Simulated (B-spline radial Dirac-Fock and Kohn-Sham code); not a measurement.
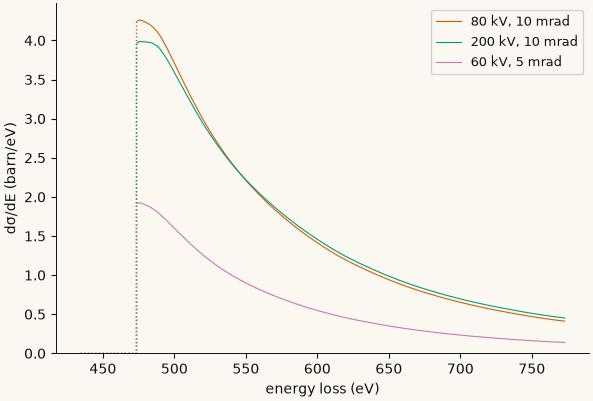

Energy-differential cross section of an inner-shell edge in electron energy loss, for the beam voltage and collection angle in the key. It refers to neutral dubnium, O2 (5p1/2) edge at 473.0 eV (a computed orbital energy). Computed with a B-spline radial atomic code: the first Born approximation on oscillator strengths in a Dirac–Hartree–Slater potential with a Latter tail, continuum alone (no white lines or fine structure).

What shape has the edge at 80 kV, 10 mrad?

Answer. A saw-tooth edge that is largest at threshold.
